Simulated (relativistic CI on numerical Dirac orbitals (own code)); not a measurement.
**Relativistic CI calculation for Er³⁺**

System: Er³⁺.
Method: Dirac-Coulomb-Breit CI, KLI orbitals optimised for each configuration, model QED (radiative potential, 1s self-energy scaled to tabulated hydrogen-like ionisation energies), one configuration in a parametric crystal field (relativistic CI on numerical Dirac orbitals, in-house).

## Input
```
atom Er  Z=68  charge=3  electrons=65
nucleus A=166  rms_radius_fm=5.2516
hamiltonian dirac-coulomb  breit=on  qed=on  c_scale=1
orbitals kli  potential=per-configuration
slater_scale 1
correlation none
mixing on
configurations
  [Xe] 4f11
end
crystal_field C2v B20=-350 B22=270 B40=-140 B42=460 B44=-390 B60=40 B62=-210 B64=580 B66=-30
```

The program writes its results to a structured record and prints no log; tables and figures of this report are taken from that record.

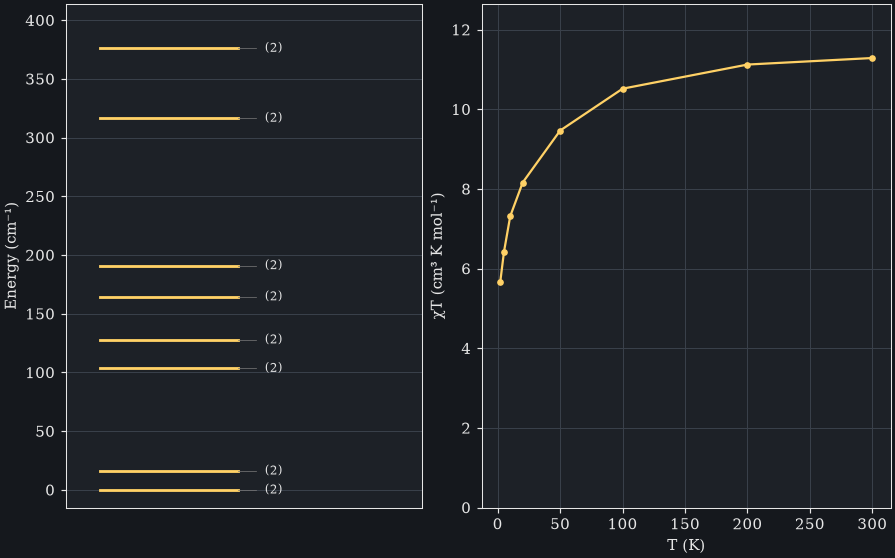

Er³⁺ (4f¹¹) in a field of C2v symmetry with B20 = −350, B22 = 270, B40 = −140, B42 = 460, B44 = −390, B60 = 40, B62 = −210, B64 = 580, B66 = −30 cm⁻¹ (Wybourne parameters). Labels give the double-group representation and, in brackets, the degeneracy; the lowest 8 of 182 levels are drawn. One open-shell configuration in a parametric field without covalency; powder susceptibility by Van Vleck's formula. The ground level is a Kramers doublet, with total spin S = 1.48 and J = 7.50 (from expectation values); its principal g values, for an effective spin of 1/2, are 1.39, 1.86 and 12.61. The next level lies at 16 cm⁻¹. The field lowers the ground state by 165 cm⁻¹ against the free ion. χT is 5.66 cm³ K mol⁻¹ at 2 K, 9.47 at 50 K and 11.3 at 300 K, an effective moment of 9.50 μB at room temperature.

## Summary

```tsv
quantity	value
outcome	converged
levels computed	182
hardware	1 CPU thread, shared host
```
